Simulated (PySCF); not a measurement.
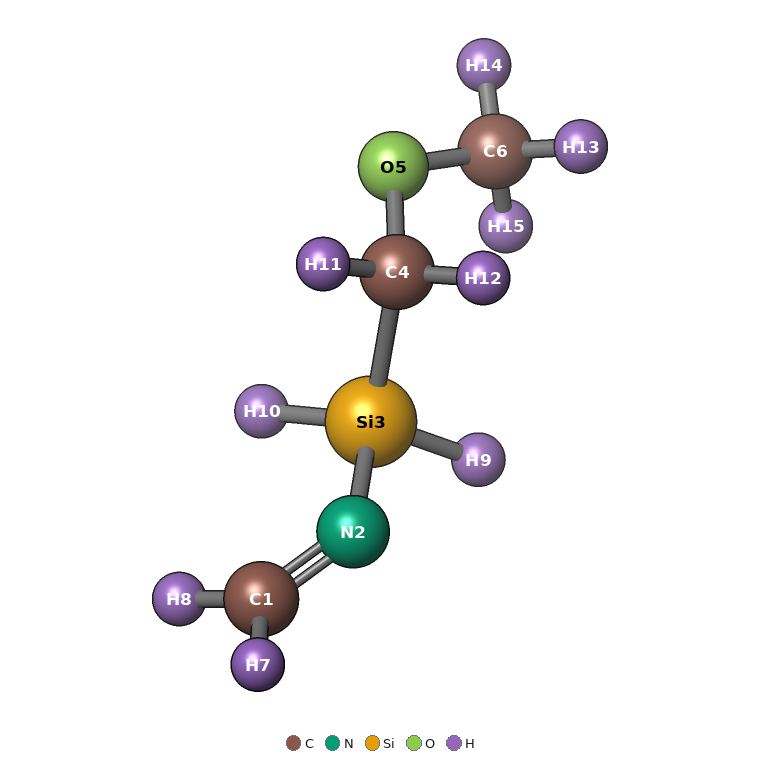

The computed structure is the end point of a PBE0-D3(BJ)/def2-SVP optimisation. No frequency run is at hand to confirm it as a minimum. Properties computed with B3LYP/pcJ-1 indirect spin-spin coupling, non-relativistic, gas phase (PySCF 2.14.0). Isotopes: 13C, 1H, 15N, 17O, 29Si.

Give the spin–spin coupling constants of these pairs, with the number of bonds between them: C1/N2, N2/Si3, Si3/C4, Si3/H9, C1/Si3, N2/H9, N2/H7, N2/C4, N2/H8, Si3/O5, Si3/H11, Si3/H7, Si3/C6, Si3/H8.

```csv
pair,bonds apart,J (Hz)
"C1, N2",1,−7.5
"N2, Si3",1,−8.6
"Si3, C4",1,−69.8
"Si3, H9",1,−222.4
"C1, Si3",2,4.6
"N2, H9",2,−5.7
"N2, H7",2,−11.2
"N2, C4",2,−5.1
"N2, H8",2,3.6
"Si3, O5",2,1.6
"Si3, H11",2,5.3
"Si3, H7",3,−27.0
"Si3, C6",3,−1.8
"Si3, H8",3,−16.6
```

Cost: the B3LYP/pcJ-1 indirect spin-spin coupling run behind this (15 atoms in its input) took 1.7 min of wall time on one thread of Arm Neoverse N1, with a peak memory of 1.1 GiB. The host was shared with other jobs, which can slow a run.
